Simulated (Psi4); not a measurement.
**UHF/STO-3G run of C2H7Si (SMILES C[SiH]C)**

What is the vertical ionisation energy of C2H7Si at UHF/STO-3G? 

The calculation is run with Psi4 1.11.

1 further run of the same task is left out (set aside as unsound or not needed).

**1. Starting point**

C2H7Si has 10 atoms, charge 0, and is taken as a doublet. SMILES: `C[SiH]C`. The shape is that of a PBE0-D4/def2-TZVP optimisation.

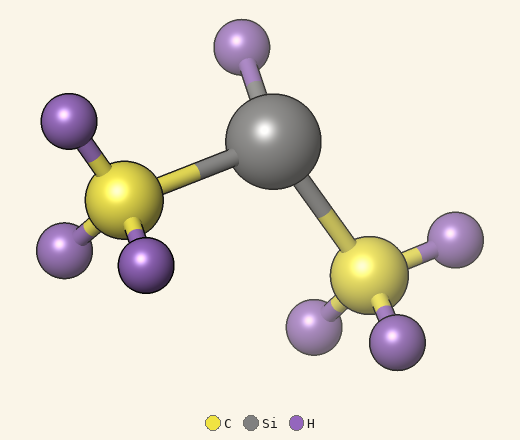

Viewed from a chosen angle; carbon yellow, silicon grey, hydrogen purple.

**2. A single-point energy at UHF/STO-3G**

job.json reads:

```json
{
  "schema_name": "qcschema_input",
  "schema_version": 1,
  "molecule": {
    "schema_name": "qcschema_molecule",
    "schema_version": 2,
    "symbols": ["C", "Si", "C", "H", "H", "H", "H", "H", "H", "H"],
    "geometry": [-2.01312524, 1.37761034, -1.65577803, 1.09509629, 1.27821075, 0.0496998, 1.40784596, -1.63140056, 2.05375435, -2.21797155, -0.27155364, -2.88939124, -2.1644923, 3.07137187, -2.82419569, -3.58877888, 1.37553165, -0.32200933, 3.22595147, 1.42107405, -1.79939722, -0.08220309, -1.71020214, 3.48049758, 3.22784119, -1.67165173, 3.02469564, 1.26668342, -3.33536661, 0.88741539],
    "molecular_charge": 0,
    "molecular_multiplicity": 2,
    "fix_symmetry": "c1",
    "fix_com": true,
    "fix_orientation": true
  },
  "driver": "energy",
  "model": {
    "method": "hf",
    "basis": "STO-3G"
  },
  "keywords": {
    "reference": "uhf",
    "puream": true,
    "e_convergence": 1e-09,
    "d_convergence": 1e-08,
    "scf_type": "pk",
    "maxiter": 100,
    "scf_properties": ["MAYER_INDICES", "WIBERG_LOWDIN_INDICES", "LOWDIN_CHARGES"]
  }
}
```

Run with:

```console
psi4 --qcschema job.json -n 1 --memory 1600MB
```

stdout:

```text
[...]
  Running in c1 symmetry.
[...]
  Nuclear repulsion =  105.428084918685201
[...]
  Multiplicity = 2
[...]
  Nalpha       = 17
  Nbeta        = 16
[...]
    Number of basis functions: 26
[...]
   @UHF iter   1:  -364.45605876451816   -3.05572e+00   3.01670e-03 ADIIS/DIIS
[...]
   @UHF iter  12:  -364.46316542303714   -1.30740e-12   8.45980e-09 DIIS
[...]
   @S^2 Observed:                7.516672740E-01
[...]
    Orbital Energies [Eh]
    ---------------------
    Alpha Occupied:
       1A    -67.922015     2A    -10.979575     3A    -10.979529
       4A     -5.918571     5A     -3.955689     6A     -3.937542
       7A     -3.937533     8A     -0.903937     9A     -0.871151
      10A     -0.618249    11A     -0.520769    12A     -0.517429
      13A     -0.500596    14A     -0.499098    15A     -0.383821
      16A     -0.372955    17A     -0.223517
    Alpha Virtual:
      18A      0.518009    19A      0.538996    20A      0.553527
      21A      0.722870    22A      0.734394    23A      0.747438
      24A      0.756772    25A      0.759032    26A      0.770010
[...]
  @UHF Final Energy:  -364.46316542303714
   => Energetics <=
    Nuclear Repulsion Energy =            105.4280849186852009
    One-Electron Energy =                -714.1171914433432448
    Two-Electron Energy =                 244.2259411016209754
    Total Energy =                       -364.4631654230371396
  UHF NO Occupations:
  HONO-2 :   15  A 1.9997456
  HONO-1 :   16  A 1.9997199
[...]
 Multipole Moments:
 ------------------------------------------------------------------------------------
     Multipole            Electronic (a.u.)      Nuclear  (a.u.)        Total (a.u.)
 ------------------------------------------------------------------------------------
 L = 1.  Multiply by 2.5417464519 to convert [e a0] to [Debye]
 Dipole X            :        -11.3623966           11.3667026            0.0043061
 Dipole Y            :        -15.0330300           15.2514126            0.2183827
 Dipole Z            :         -2.4681699            2.6412703            0.1731003
 Magnitude           :                                                    0.2786992
[...]
```

The result, in JSON:

```text
{
 "driver": "energy",
 "model": {
  "method": "hf",
  "basis": "STO-3G"
 },
 "success": true,
 "return_result": -364.46316542303714,
 "properties": {
  "calcinfo_nbasis": 26,
  "calcinfo_nmo": 26,
  "calcinfo_nalpha": 17,
  "calcinfo_nbeta": 16,
  "calcinfo_natom": 10,
  "nuclear_repulsion_energy": 105.4280849186852,
  "return_energy": -364.46316542303714,
  "scf_one_electron_energy": -714.1171914433432,
  "scf_two_electron_energy": 244.22594110162098,
  "scf_dipole_moment": [0.004306083120182436, 0.21838267757632757, 0.17310032228995986],
  "scf_total_energy": -364.46316542303714,
  "scf_iterations": 12
 }
}
```

Run time: 1.1 s. Hardware: 1 thread of AMD EPYC 9R45 (Zen 5), shared host; peak memory 0.18 GiB.

**3. The singlet cation: energy and forces at HF/STO-3G**

job.py reads:

```python
import psi4

psi4.set_memory('1600 MB')
psi4.set_num_threads(1)
psi4.core.set_output_file('output.dat', False)

mol = psi4.geometry("""
1 1
C
Si 1 1.87687
C 2 1.876893 1 111.83666
H 1 1.095219 2 110.54953 3 -59.68466
H 1 1.091817 4 108.01895 2 121.72164
H 1 1.092418 5 108.10225 4 -116.61012
H 2 1.494878 1 110.17397 5 -56.69881
H 3 1.092472 2 110.98711 7 177.03614
H 3 1.09179 8 108.1019 2 122.05322
H 3 1.095253 9 108.01695 8 -116.61196
symmetry c1
no_reorient
no_com
""")

psi4.set_options(dict(basis='STO-3G', puream=True, e_convergence=1e-09, d_convergence=1e-08, scf_type='pk'))

e_tot = psi4.gradient("hf", molecule=mol)
print('gradient / Eh bohr^-1')
print(e_tot.np.round(6))
for k, v in sorted(psi4.core.scalar_variables().items()):
    print(f'{k:45s} {v:18.10f}')
```

Run with:

```console
python job.py
```

output.dat:

```text
[...]
  Running in c1 symmetry.
[...]
  Nuclear repulsion =  105.428076115889638
[...]
  Multiplicity = 1
[...]
  Nalpha       = 16
  Nbeta        = 16
[...]
    Number of basis functions: 26
[...]
   @RHF iter   1:  -364.23201892935600   -2.83168e+00   7.66146e-03 DIIS/ADIIS
[...]
   @RHF iter  10:  -364.27308835667191   -1.19371e-12   3.46728e-09 DIIS
[...]
    Orbital Energies [Eh]
    ---------------------
    Doubly Occupied:
       1A    -68.341004     2A    -11.240599     3A    -11.240553
       4A     -6.313029     5A     -4.336281     6A     -4.335657
       7A     -4.335574     8A     -1.147740     9A     -1.108293
      10A     -0.865716    11A     -0.754608    12A     -0.746739
      13A     -0.731291    14A     -0.728520    15A     -0.648329
      16A     -0.628859
[...]
  @RHF Final Energy:  -364.27308835667191
   => Energetics <=
    Nuclear Repulsion Energy =            105.4280761158896382
    One-Electron Energy =                -704.3967497583319073
    Two-Electron Energy =                 234.6955852857703348
    Total Energy =                       -364.2730883566719058
[...]
 Multipole Moments:
 ------------------------------------------------------------------------------------
     Multipole            Electronic (a.u.)      Nuclear  (a.u.)        Total (a.u.)
 ------------------------------------------------------------------------------------
 L = 1.  Multiply by 2.5417464519 to convert [e a0] to [Debye]
 Dipole X            :         -1.3113993            0.9859615           -0.3254378
 Dipole Y            :          2.8941465           -2.2547465            0.6394000
 Dipole Z            :          1.9581076           -1.5255109            0.4325968
 Magnitude           :                                                    0.8377840
[...]
  -Total Gradient:
     Atom            X                  Y                   Z
    ------   -----------------  -----------------  -----------------
       1        0.034687259314    -0.020462225629     0.003539927447
       2       -0.094280062665     0.037859815371     0.025592567072
       3        0.034706164324    -0.004290070941    -0.020245726398
       4        0.000543925720    -0.000640582097    -0.014920420928
       5       -0.000936085667     0.006469088918    -0.000205163554
       6       -0.006586096444    -0.002585441928    -0.000365084453
       7        0.038859825568    -0.003135713268    -0.002117474211
       8       -0.006625000501    -0.001326875082    -0.002280597557
       9       -0.000940462617     0.002209760472     0.006055117549
      10        0.000570532967    -0.014097755816     0.004946855031
[...]
```

On the terminal:

```text
gradient / Eh bohr^-1
[[ 0.034687 -0.020462  0.00354 ]
 [-0.09428   0.03786   0.025593]
 [ 0.034706 -0.00429  -0.020246]
 [ 0.000544 -0.000641 -0.01492 ]
 [-0.000936  0.006469 -0.000205]
 [-0.006586 -0.002585 -0.000365]
 [ 0.03886  -0.003136 -0.002117]
 [-0.006625 -0.001327 -0.002281]
 [-0.00094   0.00221   0.006055]
 [ 0.000571 -0.014098  0.004947]]
CURRENT ENERGY                                   -364.2730883567
CURRENT REFERENCE ENERGY                         -364.2730883567
DD SOLVATION ENERGY                                 0.0000000000
HF KINETIC ENERGY                                 358.8309334881
HF POTENTIAL ENERGY                              -723.1040218447
HF TOTAL ENERGY                                  -364.2730883567
HF VIRIAL RATIO                                     2.0151663482
NUCLEAR REPULSION ENERGY                          105.4280761159
ONE-ELECTRON ENERGY                              -704.3967497583
PCM POLARIZATION ENERGY                             0.0000000000
PE ENERGY                                           0.0000000000
SCF ITERATION ENERGY                             -364.2730883567
SCF ITERATIONS                                     10.0000000000
SCF TOTAL ENERGY                                 -364.2730883567
TWO-ELECTRON ENERGY                               234.6955852858
```

It took 1.1 s on 1 thread of AMD EPYC 9R45 (Zen 5), shared host; peak memory 0.18 GiB.

**4. Summary of results**

At UHF/STO-3G:

| quantity | value |
| --- | --- |
| doublet C2H7Si: total energy | -364.46317 Eh |
| doublet C2H7Si: dipole moment | 0.71 D |
| doublet C2H7Si: HOMO energy (highest over α and β) | -6.08 eV |
| doublet C2H7Si: LUMO energy (lowest over α and β) | 6.68 eV |
| doublet C2H7Si: ⟨S²⟩ | 0.752 |
| singlet cation: total energy | -364.27309 Eh |
| singlet cation: HOMO energy | -17.11 eV |
| singlet cation: LUMO energy | -4.15 eV |
| singlet cation: HOMO–LUMO gap | 12.96 eV |
| singlet cation: largest force on an atom | 5.388 eV/Å |
| vertical ionisation energy (to the singlet cation) | 5.172 eV |

What this shows: The vertical ionisation energy comes to 5.17 eV (499 kJ/mol). Only the singlet of the ionised species was computed; a triplet could lie lower. In a minimal basis such a difference can be off by several eV, whatever the method.
